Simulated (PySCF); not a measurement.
# One shape, several levels: C5H4O3 (2-furoic acid)

Wanted: a comparison of 6 runs (M06-2X/6-31G*, PBE/6-31G*, PBE0/6-31G*, SVWN5/6-31G*, TPSS/6-31G*, revPBE/6-31G*) of C5H4O3 (2-furoic acid). The job is set up through a Python script.

The calculation is run with PySCF 2.14.0.

1 further run of the same task is left out (set aside as unsound or not needed).

### 1 The molecule

C5H4O3 has 12 atoms, charge 0, and is taken as a singlet. As SMILES, `O=C(O)c1ccco1`. The coordinates come from a PBE0-D4/def2-TZVP relaxation. This is one conformer, not always the lowest.

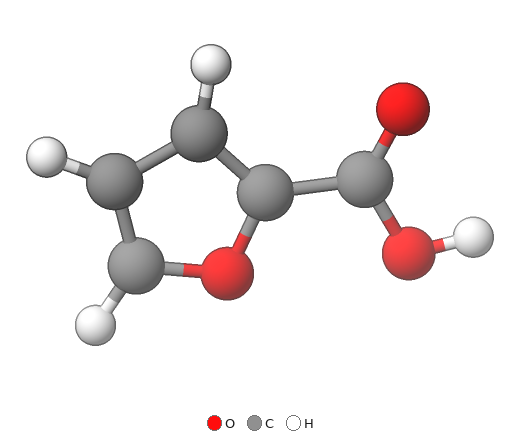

The structure, seen from a chosen angle (oxygen red, carbon grey, hydrogen white).

### 2 The energy at M06-2X/6-31G(d) (spherical functions) (run 1)

Input file job.py:

```python
from pyscf import gto, dft

mol = gto.Mole()
mol.atom = [
    ('O', (2.388710, -0.383730, 1.040620)),
    ('C', (1.202260, -0.316420, 1.237990)),
    ('O', (0.642570, -0.477190, 2.446120)),
    ('C', (0.228270, -0.051910, 0.187900)),
    ('C', (0.419480, 0.161520, -1.142830)),
    ('C', (-0.867580, 0.367140, -1.697230)),
    ('C', (-1.738800, 0.262320, -0.659280)),
    ('O', (-1.092070, 0.009070, 0.487720)),
    ('H', (1.372380, -0.645200, 3.058000)),
    ('H', (1.374260, 0.166320, -1.642840)),
    ('H', (-1.118000, 0.566230, -2.726560)),
    ('H', (-2.811480, 0.341870, -0.589600)),
]
mol.basis = '6-31g*'
mol.spin = 0
mol.charge = 0
mol.verbose = 4
mol.max_memory = 1860
mol.build()

mf = dft.RKS(mol)
mf.xc = 'm06-2x'
mf.conv_tol = 1e-10
mf.grids.level = 5
mf.kernel()
if not mf.converged:
    mf = mf.newton().run(mf.mo_coeff, mf.mo_occ)

etot = mf.e_tot
print('E(%s) = %.9f' % ('M06-2X', etot))
```

Started as:

```console
$ OMP_NUM_THREADS=1 python job.py
```

Standard output:

```text
PySCF version 2.14.0

[... 87 lines left out ...]
converged SCF energy = -418.426825759606
E(M06-2X) = -418.426825760
```

Wall time 71 s (1 thread of Intel Xeon at 2.70GHz, shared host); peak memory 0.75 GiB.

### 3 A single-point energy at PBE/6-31G(d) (spherical functions) (run 2)

Input file input.py:

```python
# O=C(O)c1ccco1
from pyscf import gto, dft

mol = gto.M(
    atom='''
O      2.388710    -0.383730     1.040620
C      1.202260    -0.316420     1.237990
O      0.642570    -0.477190     2.446120
C      0.228270    -0.051910     0.187900
C      0.419480     0.161520    -1.142830
C     -0.867580     0.367140    -1.697230
C     -1.738800     0.262320    -0.659280
O     -1.092070     0.009070     0.487720
H      1.372380    -0.645200     3.058000
H      1.374260     0.166320    -1.642840
H     -1.118000     0.566230    -2.726560
H     -2.811480     0.341870    -0.589600
''',
    verbose=3,
    charge=0,
    basis='6-31g*',
    max_memory=1860,
)

myscf = dft.RKS(mol)
myscf.xc = 'pbe'
myscf.conv_tol = 1e-10
myscf.grids.level = 5
myscf.kernel()
if not myscf.converged:
    myscf = myscf.newton().run(myscf.mo_coeff, myscf.mo_occ)

e_final = myscf.e_tot
print('Final energy', e_final)
```

Started as:

```console
$ OMP_NUM_THREADS=1 python input.py
```

Standard output:

```text
converged SCF energy = -418.12238404878
Final energy -418.1223840487802
```

Run time: 63 s. Hardware: 1 thread of Intel Xeon at 2.70GHz, shared host; peak memory 0.69 GiB.

### 4 The energy at PBE0/6-31G(d) (spherical functions) (run 3)

Input file input.xyz:

```xyz
12

O      2.388710    -0.383730     1.040620
C      1.202260    -0.316420     1.237990
O      0.642570    -0.477190     2.446120
C      0.228270    -0.051910     0.187900
C      0.419480     0.161520    -1.142830
C     -0.867580     0.367140    -1.697230
C     -1.738800     0.262320    -0.659280
O     -1.092070     0.009070     0.487720
H      1.372380    -0.645200     3.058000
H      1.374260     0.166320    -1.642840
H     -1.118000     0.566230    -2.726560
H     -2.811480     0.341870    -0.589600
```

Input file calc.py:

```python
from pyscf import gto, dft

molecule = gto.Mole()
molecule.atom = 'input.xyz'
molecule.basis = '6-31g*'
molecule.max_memory = 1860
molecule.verbose = 3
molecule.build()

calc0 = dft.RKS(molecule, xc='pbe0')
calc0.grids.level = 5
calc0.conv_tol = 1e-10
calc0.kernel()
if not calc0.converged:
    calc0 = calc0.newton().run(calc0.mo_coeff, calc0.mo_occ)

e_final = calc0.e_tot
print('E = %.10f Eh' % e_final)
```

Started as:

```console
$ OMP_NUM_THREADS=1 python calc.py
```

Standard output:

```text
converged SCF energy = -418.133647869528
E = -418.1336478695 Eh
```

Run time: 50 s. Hardware: 1 thread of Intel Xeon at 2.70GHz, shared host; peak memory 0.69 GiB.

Runs 4 to 5 aren't shown in full; the table further down has their settings and results.

### 5 The energy at revPBE/6-31G(d) (spherical functions) (run 6)

Input file mol.xyz:

```xyz
12
C5H4O3
O      2.388710    -0.383730     1.040620
C      1.202260    -0.316420     1.237990
O      0.642570    -0.477190     2.446120
C      0.228270    -0.051910     0.187900
C      0.419480     0.161520    -1.142830
C     -0.867580     0.367140    -1.697230
C     -1.738800     0.262320    -0.659280
O     -1.092070     0.009070     0.487720
H      1.372380    -0.645200     3.058000
H      1.374260     0.166320    -1.642840
H     -1.118000     0.566230    -2.726560
H     -2.811480     0.341870    -0.589600
```

Input file run.py:

```python
# O=C(O)c1ccco1
from pyscf import gto, dft

mol = gto.M(
    atom='mol.xyz',
    basis='6-31g*',
    verbose=3,
    max_memory=1860,
)

calc0 = dft.RKS(mol, xc='revpbe')
calc0.conv_tol = 1e-10
calc0.grids.level = 5
calc0.kernel()
if not calc0.converged:
    calc0 = calc0.newton().run(calc0.mo_coeff, calc0.mo_occ)

e_tot = calc0.e_tot
print(f'total energy: {e_tot:.8f} hartree')
```

Started as:

```console
$ OMP_NUM_THREADS=1 python run.py
```

Standard output:

```text
converged SCF energy = -418.474687903143
total energy: -418.47468790 hartree
```

Run time: 59 s. Hardware: 1 thread of Intel Xeon at 2.70GHz, shared host; peak memory 0.68 GiB.

### 6 All runs side by side

| run | level | energy (Eh) | dipole moment (D) | HOMO energy (eV) | LUMO energy (eV) | wall time |
| --- | --- | --- | --- | --- | --- | --- |
| 1 | M06-2X/6-31G* (spherical functions) | -418.426826 | 1.90 | -8.06 | -0.03 | 71 s |
| 2 | PBE/6-31G* (spherical functions) | -418.122384 | 1.85 | -5.81 | -1.75 | 63 s |
| 3 | PBE0/6-31G* (spherical functions) | -418.133648 | 1.96 | -6.94 | -0.95 | 50 s |
| 4 | SVWN5/6-31G* (spherical functions) | -415.245501 | 1.86 | -6.00 | -1.97 | 30 s |
| 5 | TPSS/6-31G* (spherical functions) | -418.652076 | 1.92 | -5.84 | -1.66 | 1.7 min |
| 6 | revPBE/6-31G* (spherical functions) | -418.474688 | 1.85 | -5.76 | -1.68 | 59 s |

### 7 What came out

| quantity | value |
| --- | --- |
| run 6: total energy | -418.47469 Eh |
| run 6: dipole moment | 1.85 D |
| run 6: HOMO energy | -5.76 eV |
| run 6: LUMO energy | -1.68 eV |
| run 6: HOMO–LUMO gap | 4.07 eV |

The dipole moment (its size) runs from 1.85 D (revPBE/6-31G*) to 1.96 D (PBE0/6-31G*). The HOMO–LUMO gap runs from 4.04 eV (SVWN5/6-31G*) to 8.03 eV (M06-2X/6-31G*). Totals of different functionals can't be ranked against each other. All runs together took 6.2 min, the longest 1.7 min.
